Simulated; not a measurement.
The uranium ion U⁵⁺; electrons: [Rn] 7s1. The calculation used the in-house radial solver at this level: scalar-relativistic Kohn-Sham, r2SCAN, spin-unpolarised, spherical densities, finite nucleus.

```
Z 92
configuration [Rn] 7s1 6d0 7p0
relativity scalar-relativistic
functional r2scan,r2scan
spin unpolarised
nucleus finite rms 5.8571 fm
c 137.035999084
```

Wanted: the number of electrons inside radius r (solid) and the radial density 4πr²ρ (dashed).

The count levels off at 87 electrons. Half of them lie within 0.322 bohr, 90 % within 1.22 bohr and 99 % within 2.64 bohr. The radial density has minima at 0.0172, 0.0745 and 0.209 bohr, where the count stands at 1.8, 10.8 and 30.1; these part the shells that the density resolves.

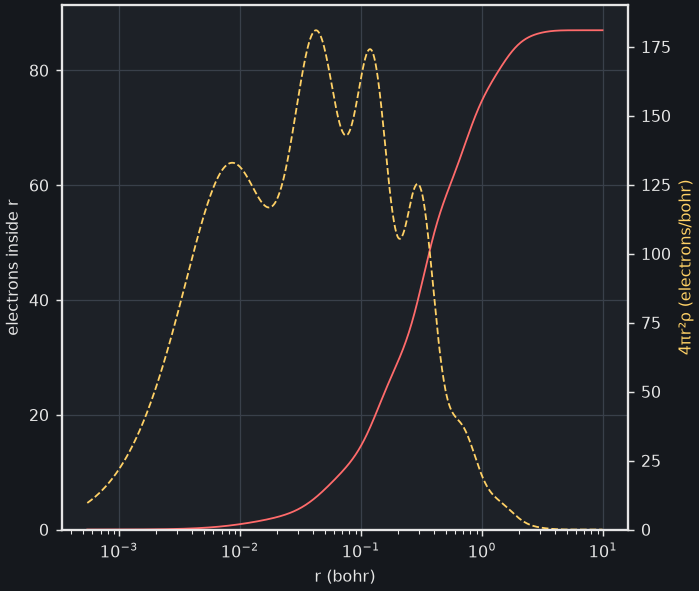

Time and hardware: the run behind this took 0.16 s of wall time on one thread (processor not recorded).
